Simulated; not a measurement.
**Geometry relaxation of WH3Cl2OF2 (part 1 of 2)**

The run: geometry relaxation of WH3Cl2OF2, multiplicity 2. Method and program: UHF/def2-SVP.

The input holds or restrains some coordinates. It belongs to a series of runs on one base structure; here: pulled along the bonds that form and break, towards end B. Figures and captions count atoms from 1; the log counts them from 0 in places.

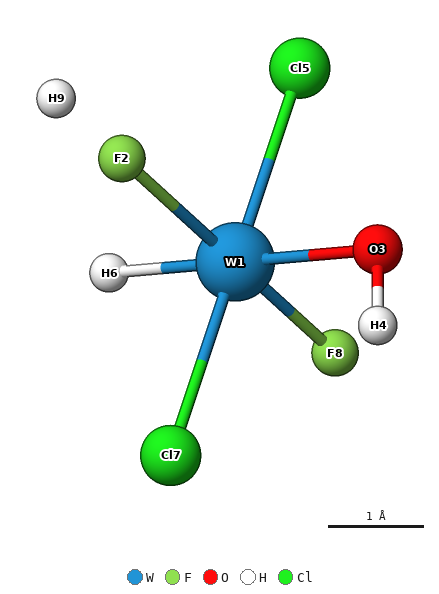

*The starting structure (ball-and-stick view, seen at a tilt; atoms are numbered from 1 in the order of the input). Sticks mark near contacts.*

Bond lengths as drawn: Cl–W 2.39 Å, F–W 1.85 to 2.10 Å, H–O 1.01 Å, H–W 1.72 Å and O–W 1.94 Å.

### Results in brief

```csv
quantity,value
outcome,converged under the restraints of the input
total energy,−34299.7004 eV
mean-field energy,−34299.7004 eV
⟨S²⟩,0.763
"largest force (length of the vector) at the end, held atoms and coordinates included",0.435 eV/Å
hardware,"4 threads of Arm Neoverse V1, 24 GiB of memory available, shared host"
wall time,1.9 min (CPU time 7.1 min)
peak memory,0.45 GiB
```

### The input
```yaml
crystal:
  periodic: [false, false, false]
  atoms:
    - { symbol: W, position_ang: [0.0, 0.0, 0.0] }
    - { symbol: F, position_ang: [0.0, 0.0, 2.1] }
    - { symbol: O, position_ang: [1.94, 0.0, 0.0] }
    - { symbol: H, position_ang: [2.2771, -0.9519, -0.0197] }
    - { symbol: Cl, position_ang: [0.0, 2.39, 0.0] }
    - { symbol: H, position_ang: [-1.72, 0.0, 0.0] }
    - { symbol: Cl, position_ang: [0.0, -2.39, 0.0] }
    - { symbol: F, position_ang: [0.0, 0.0, -1.85] }
    - { symbol: H, position_ang: [0.0, 0.0, 3.32] }
magnetization:
  spin_polarized: true
  initial_magnetization: 1
basis:
  gaussian: { orbitals: def2-SVP }
hamiltonian:
  xc: hf
relax:
  f_tol: 0.15
  max_steps: 25
  restrain:
    - { distance: [1, 8], at: 0.92, k: 30.0 }
    - { distance: [0, 1], at: 3.05, k: 30.0 }
output:
  orbitals: {}
```

Command:
```bash
dft run input.yaml --threads 4 --pin off --max-ram 5120MiB --backend cpu --events-out ev --progress --plain --runs-dir out
```

### Log
```
The last accepted step is kept in [file] (removed where the run ends without a failure and the disk answers)
Engine: dft, aarch64-unknown-linux-gnu
Functional definition: HF
  exchange = exact_x
  correlation = 0
1274 factors; integrals over basis functions are off by at most 4.7e-4 eV
mean field evaluation 1: about -34288.5052 eV, gradient 4.1e1 eV
mean field evaluation 2: about -34288.5129 eV, gradient 4.1e1 eV
mean field evaluation 4: about -34295.9467 eV, gradient 4.2e0 eV
mean field evaluation 8: about -34296.0852 eV, gradient 2.7e-1 eV
mean field evaluation 16: about -34296.0884 eV, gradient 1.8e-2 eV
mean field evaluation 32: about -34295.9209 eV, gradient 6.4e0 eV
mean field evaluation 64: about -34291.9412 eV, gradient 3.4e0 eV
mean field evaluation 96: about -34296.0885 eV, gradient 9.4e-2 eV
mean field evaluation 128: about -34296.0121 eV, gradient 5.0e-1 eV
mean field evaluation 160: about -34295.4138 eV, gradient 2.2e0 eV
mean field evaluation 192: about -34293.7714 eV, gradient 5.0e0 eV
mean field evaluation 224: about -34296.0884 eV, gradient 1.8e-2 eV
mean field evaluation 256: about -34291.1900 eV, gradient 9.4e0 eV
mean field evaluation 288: about -34286.2455 eV, gradient 1.3e1 eV
mean field -34296.14929910 eV, -1260.3602399769 hartree, gradient 6.0e-6 eV, S^2 0.760116; 5 other end points of the search recorded, 0 dependent functions left out
the calculation of the forces begins
reference -34296.14929910 eV, -1260.3602399769 hartree; 39, 38 occupied and 86, 87 virtual orbitals, 1274 factors
relax step   1: F+E_penalty+E_count = -34296.14929910 eV  Δ(F+E_penalty+E_count) = +0.000e0 eV  max|allowed force component| = 8.070e0 eV/Å  E_restraint = 14.88750000 eV  max|allowed force component, restraints' pulls added| = 4.557e1 eV/Å  Δτ_max = 0.0000 Å  (674 SCF iters, accepted)
  distance F 1 - H 8 = 1.2200 Å
  distance W 0 - F 1 = 2.1000 Å
these checks for a lower state are left out or cut short: starts, cluster_reference, orbital_swaps, neighbouring_geometries, increment
1274 factors; integrals over basis functions are off by at most 3.3e-4 eV
mean field -34297.92752614 eV, -1260.4255886152 hartree, gradient 5.2e-6 eV, S^2 0.763507; 0 other end points of the search recorded, 0 dependent functions left out
[... from here on the field's lines of each further geometry are left out, up to the last ...]
relax step   2: F+E_penalty+E_count = -34297.92752614 eV  Δ(F+E_penalty+E_count) = -1.778e0 eV  max|allowed force component| = 4.196e0 eV/Å  E_restraint = 5.73340736 eV  max|allowed force component, restraints' pulls added| = 2.443e1 eV/Å  Δτ_max = 0.1948 Å  (102 SCF iters, accepted)
relax step   3: F+E_penalty+E_count = -34298.06777631 eV  Δ(F+E_penalty+E_count) = -1.403e-1 eV  max|allowed force component| = 6.763e0 eV/Å  E_restraint = 0.93729354 eV  max|allowed force component, restraints' pulls added| = 8.252e0 eV/Å  Δτ_max = 0.1946 Å  (65 SCF iters, accepted)
relax step   4: F+E_penalty+E_count = -34298.91173681 eV  Δ(F+E_penalty+E_count) = -8.440e-1 eV  max|allowed force component| = 2.039e0 eV/Å  E_restraint = 0.04854040 eV  max|allowed force component, restraints' pulls added| = 2.039e0 eV/Å  Δτ_max = 0.1948 Å  (65 SCF iters, accepted)
relax step   5: F+E_penalty+E_count = -34299.26788831 eV  Δ(F+E_penalty+E_count) = -3.562e-1 eV  max|allowed force component| = 7.711e-1 eV/Å  E_restraint = 0.00624220 eV  max|allowed force component, restraints' pulls added| = 8.062e-1 eV/Å  Δτ_max = 0.1947 Å  (56 SCF iters, accepted)
relax step   6: F+E_penalty+E_count = -34299.41194158 eV  Δ(F+E_penalty+E_count) = -1.441e-1 eV  max|allowed force component| = 8.132e-1 eV/Å  E_restraint = 0.00457162 eV  max|allowed force component, restraints' pulls added| = 8.132e-1 eV/Å  Δτ_max = 0.1950 Å  (58 SCF iters, accepted)
relax step   7: F+E_penalty+E_count = -34299.34246555 eV  Δ(F+E_penalty+E_count) = +6.948e-2 eV  max|allowed force component| = 3.633e0 eV/Å  E_restraint = 0.05374952 eV  max|allowed force component, restraints' pulls added| = 5.010e0 eV/Å  Δτ_max = 0.1950 Å  (54 SCF iters, rejected (line search))
relax step   8: F+E_penalty+E_count = -34299.47299121 eV  Δ(F+E_penalty+E_count) = -6.105e-2 eV  max|allowed force component| = 7.773e-1 eV/Å  E_restraint = 0.00261645 eV  max|allowed force component, restraints' pulls added| = 5.380e-1 eV/Å  Δτ_max = 0.0974 Å  (55 SCF iters, accepted)
relax step   9: F+E_penalty+E_count = -34299.51044307 eV  Δ(F+E_penalty+E_count) = -3.745e-2 eV  max|allowed force component| = 8.165e-1 eV/Å  E_restraint = 0.00195080 eV  max|allowed force component, restraints' pulls added| = 4.740e-1 eV/Å  Δτ_max = 0.0998 Å  (55 SCF iters, accepted)
relax step  10: F+E_penalty+E_count = -34299.55519218 eV  Δ(F+E_penalty+E_count) = -4.475e-2 eV  max|allowed force component| = 1.980e0 eV/Å  E_restraint = 0.00689781 eV  max|allowed force component, restraints' pulls added| = 2.286e0 eV/Å  Δτ_max = 0.1463 Å  (57 SCF iters, accepted)
relax step  11: F+E_penalty+E_count = -34299.52126425 eV  Δ(F+E_penalty+E_count) = +3.393e-2 eV  max|allowed force component| = 2.264e0 eV/Å  E_restraint = 0.02577505 eV  max|allowed force component, restraints' pulls added| = 2.976e0 eV/Å  Δτ_max = 0.1948 Å  (55 SCF iters, rejected (line search))
relax step  12: F+E_penalty+E_count = -34299.59987316 eV  Δ(F+E_penalty+E_count) = -4.468e-2 eV  max|allowed force component| = 1.624e0 eV/Å  E_restraint = 0.00254512 eV  max|allowed force component, restraints' pulls added| = 1.632e0 eV/Å  Δτ_max = 0.0974 Å  (56 SCF iters, accepted)
relax step  13: F+E_penalty+E_count = -34299.62857336 eV  Δ(F+E_penalty+E_count) = -2.870e-2 eV  max|allowed force component| = 1.250e0 eV/Å  E_restraint = 0.00166078 eV  max|allowed force component, restraints' pulls added| = 1.155e0 eV/Å  Δτ_max = 0.0952 Å  (58 SCF iters, accepted)
relax step  14: F+E_penalty+E_count = -34299.65125914 eV  Δ(F+E_penalty+E_count) = -2.269e-2 eV  max|allowed force component| = 3.943e-1 eV/Å  E_restraint = 0.00338467 eV  max|allowed force component, restraints' pulls added| = 2.089e-1 eV/Å  Δτ_max = 0.1500 Å  (60 SCF iters, accepted)
relax step  15: F+E_penalty+E_count = -34299.61507665 eV  Δ(F+E_penalty+E_count) = +3.618e-2 eV  max|allowed force component| = 6.411e-1 eV/Å  E_restraint = 0.00272577 eV  max|allowed force component, restraints' pulls added| = 6.411e-1 eV/Å  Δτ_max = 0.1585 Å  (59 SCF iters, rejected (line search))
relax step  16: F+E_penalty+E_count = -34299.66593637 eV  Δ(F+E_penalty+E_count) = -1.468e-2 eV  max|allowed force component| = 5.401e-1 eV/Å  E_restraint = 0.00176920 eV  max|allowed force component, restraints' pulls added| = 2.232e-1 eV/Å  Δτ_max = 0.0780 Å  (55 SCF iters, accepted)
relax step  17: F+E_penalty+E_count = -34299.67695002 eV  Δ(F+E_penalty+E_count) = -1.101e-2 eV  max|allowed force component| = 4.891e-1 eV/Å  E_restraint = 0.00183845 eV  max|allowed force component, restraints' pulls added| = 1.857e-1 eV/Å  Δτ_max = 0.0983 Å  (55 SCF iters, accepted)
relax step  18: F+E_penalty+E_count = -34299.65946179 eV  Δ(F+E_penalty+E_count) = +1.749e-2 eV  max|allowed force component| = 1.211e0 eV/Å  E_restraint = 0.00448052 eV  max|allowed force component, restraints' pulls added| = 1.499e0 eV/Å  Δτ_max = 0.1473 Å  (59 SCF iters, rejected (line search))
relax step  19: F+E_penalty+E_count = -34299.68445194 eV  Δ(F+E_penalty+E_count) = -7.502e-3 eV  max|allowed force component| = 4.578e-1 eV/Å  E_restraint = 0.00151952 eV  max|allowed force component, restraints' pulls added| = 2.262e-1 eV/Å  Δτ_max = 0.0729 Å  (60 SCF iters, accepted)
relax step  20: F+E_penalty+E_count = -34299.69145296 eV  Δ(F+E_penalty+E_count) = -7.001e-3 eV  max|allowed force component| = 3.513e-1 eV/Å  E_restraint = 0.00199569 eV  max|allowed force component, restraints' pulls added| = 8.958e-2 eV/Å  Δτ_max = 0.0750 Å  (59 SCF iters, accepted)
relax step  21: F+E_penalty+E_count = -34299.69233107 eV  Δ(F+E_penalty+E_count) = -8.781e-4 eV  max|allowed force component| = 4.841e-1 eV/Å  E_restraint = 0.00170189 eV  max|allowed force component, restraints' pulls added| = 3.562e-1 eV/Å  Δτ_max = 0.1079 Å  (57 SCF iters, accepted)
relax step  22: F+E_penalty+E_count = -34299.70042773 eV  Δ(F+E_penalty+E_count) = -8.097e-3 eV  max|allowed force component| = 2.678e-1 eV/Å  E_restraint = 0.00211672 eV  max|allowed force component, restraints' pulls added| = 7.492e-2 eV/Å  Δτ_max = 0.1341 Å  (59 SCF iters, accepted)
relax step  23: F+E_penalty+E_count = -34299.64962360 eV  Δ(F+E_penalty+E_count) = +5.080e-2 eV  max|allowed force component| = 2.331e0 eV/Å  E_restraint = 0.01350160 eV  max|allowed force component, restraints' pulls added| = 3.100e0 eV/Å  Δτ_max = 0.1950 Å  (59 SCF iters, rejected (line search))
the calculation of the forces begins
reference -34299.69739621 eV, -1260.4906301407 hartree; 39, 38 occupied and 86, 87 virtual orbitals, 1276 factors
relax step  24: F+E_penalty+E_count = -34299.69739621 eV  Δ(F+E_penalty+E_count) = +3.032e-3 eV  max|allowed force component| = 8.685e-1 eV/Å  E_restraint = 0.00054688 eV  max|allowed force component, restraints' pulls added| = 8.738e-1 eV/Å  Δτ_max = 0.0951 Å  (59 SCF iters, rejected (line search))
  distance F 1 - H 8 = 0.9207 Å
  distance W 0 - F 1 = 3.0560 Å
relax step  25: F+E_penalty+E_count = -34299.70042773 eV  Δ(F+E_penalty+E_count) = +0.000e0 eV  max|allowed force component| = 2.678e-1 eV/Å  E_restraint = 0.00211672 eV  max|allowed force component, restraints' pulls added| = 7.492e-2 eV/Å  Δτ_max = 0.0000 Å  (59 SCF iters, accepted)
  distance F 1 - H 8 = 0.9095 Å
  distance W 0 - F 1 = 3.0556 Å
1276 factors; integrals over basis functions are off by at most 2.4e-4 eV
mean field evaluation 512: about -34298.9011 eV, gradient 8.3e-1 eV
mean field evaluation 544: about -34295.1373 eV, gradient 4.9e0 eV
mean field evaluation 576: about -34297.8906 eV, gradient 1.7e0 eV
```

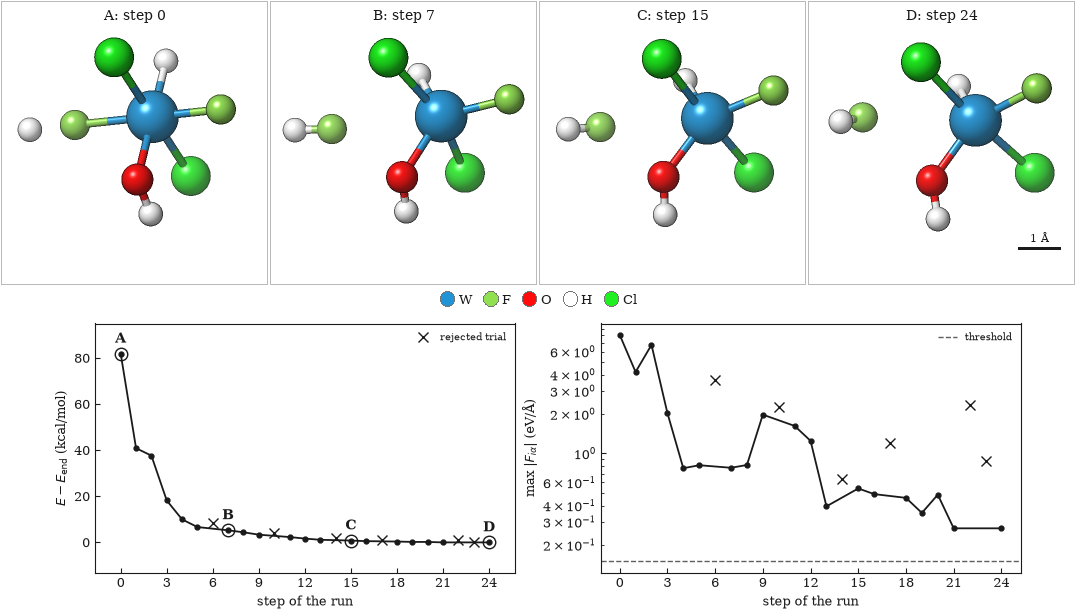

*Frames of the restrained relaxation (ball-and-stick view, seen at a tilt) above the curves, on which the letters mark them (the first geometry is step 0 here and step 1 in the log).*

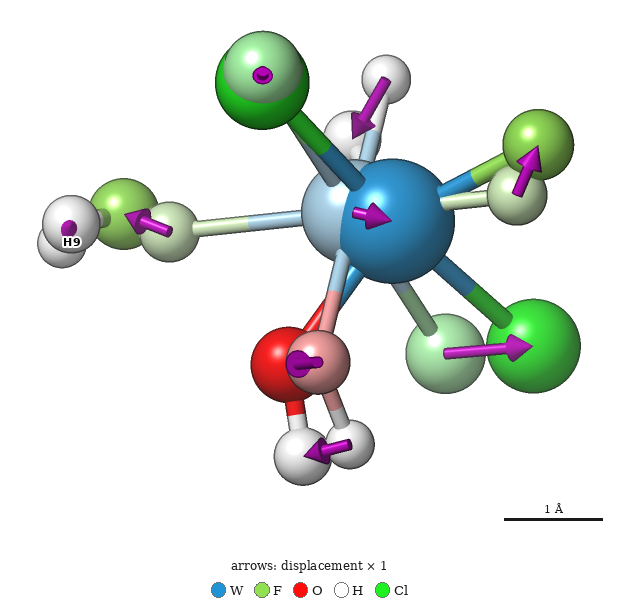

*Start (faint) and end (solid) with the displacements as pink arrows, at true length (ball-and-stick view, seen at a tilt). The two geometries are laid on each other by the best rigid fit.*

Over 24 geometry steps the energy falls by 81.9 kcal/mol. The largest force component goes from 8.1 to 0.27 eV/Å. The line search rejected the trial steps at points 6, 10, 14, 17, 22, 23 (counted from 0) and went back. The largest move after the best rigid fit is that of Cl7, 1.00 Å. Largest moves by element: Cl 1.00 Å, H 0.98 Å, O 0.76 Å, F 0.58 Å, W 0.43 Å. Distances before and after: W1–F2 2.100 → 3.056 Å, F2–H9 1.220 → 0.910 Å, W1–O3 1.940 → 1.835 Å, W1–H6 1.720 → 1.656 Å. New bonds form: F2–H9 (1.22 → 0.91 Å). Bonds break: W1–F2 (2.10 → 3.06 Å). Among the angles that change: O3–W1–H6 180.0° → 112.8°, O3–W1–F8 90.0° → 138.7°, W1–O3–H4 109.5° → 135.1°. (Atoms are counted from 1 in the order of the input.)
